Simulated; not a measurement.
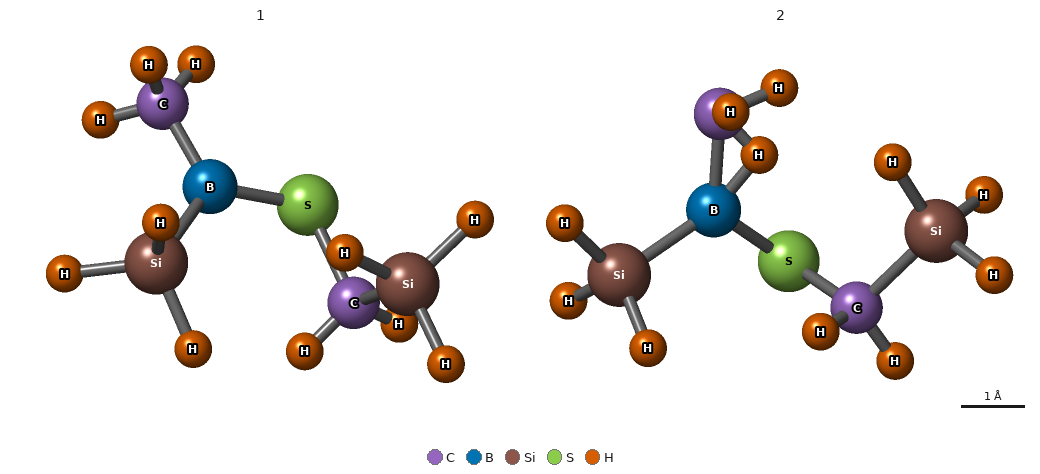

Two geometries of C2H11BSSi2, drawn at one scale. One is the start of a relaxation, the other its converged end. A ball-and-stick model, seen face on.

Level of theory: RKS PBE-D4/6-31G*. (no spin polarisation; force threshold 0.02 eV/Å; at most 50 steps)

> Which geometry has the lower energy?

Structure 1 is the relaxed one. The run was meant to prepare an end point of a later path (hydrogen shift) calculation, from a guessed geometry; whether the relaxed structure still is that end point isn't judged here. Over 40 accepted moves (41 points after the start) the energy falls by 516.2 kJ/mol. The largest force component goes from 9.3 to 0.011 eV/Å. The line search rejected the trial step at point 19 of the run, counted from 0. The forces were under the threshold at step 35 (counted from 0), but the run went on from there. The atom that moves furthest after the best rigid fit is an H atom (3.11 Å). By element the largest moves are H 3.11 Å, C 1.18 Å, Si 1.17 Å, S 1.11 Å, B 0.46 Å. Some distances before and after: B–H 1.170 → 2.222 Å, C–H 0.934 → 1.107 Å, B–Si 1.917 → 2.029 Å, H–Si 1.442 → 1.506 Å. Bonds break, among them: B–H (1.17 → 2.22 Å). Bond angles that change, for instance: B–C–H 46.0° → 110.2°, H–C–H 66.2° → 107.9°, B–S–C 98.5° → 108.6°. Among other motions, groups turn about B–S by about 85°, B–Si by about 70°. The run took 59 s on 2 threads of AMD EPYC 9R45 96-Core Processor (Zen 5), with other jobs on the host, peak memory 0.21 GiB.
